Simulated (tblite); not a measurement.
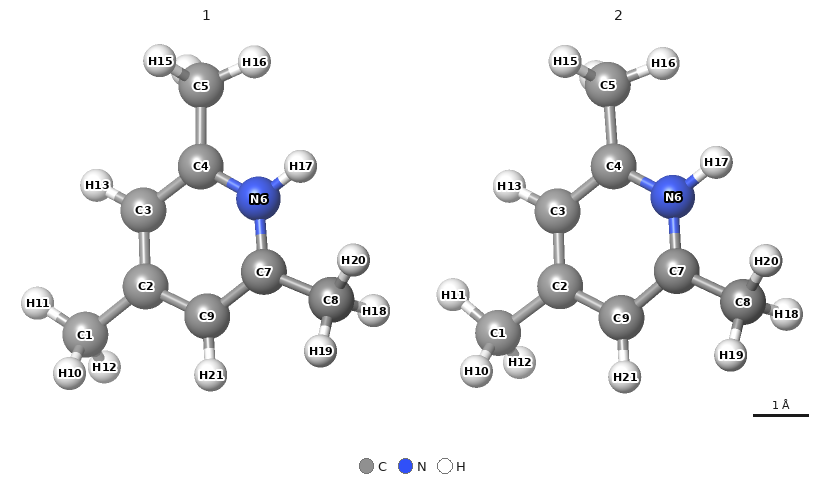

Two geometries of C₈H₁₂N (charge +1), drawn at one scale. One is the start of a relaxation, the other its converged end. A ball-and-stick model, seen at a tilt.

Theory: GFN2-xTB geometry optimisation, gas phase in tblite 0.8.0. 

Which geometry has the lower energy?

Structure 1 is the relaxed one. Over 32 geometry steps the energy falls by 36.3 kJ/mol. The atom that moves furthest after the best rigid fit is an H atom (0.17 Å). Largest moves by element: H 0.17 Å, C 0.10 Å, N 0.05 Å. Among the contacts that change: H–N 1.068 → 1.018 Å, C–H 1.125 → 1.091 Å, C–H 1.102 → 1.078 Å, C–C 1.372 → 1.395 Å. Among the angles between lasting bonds that change: C–C–H 105.2° → 112.0°, H–C–H 112.8° → 106.9°, C–C–H 106.6° → 111.8°. Cost: 0.18 s on 1 thread of Arm Neoverse V2, on a shared host.
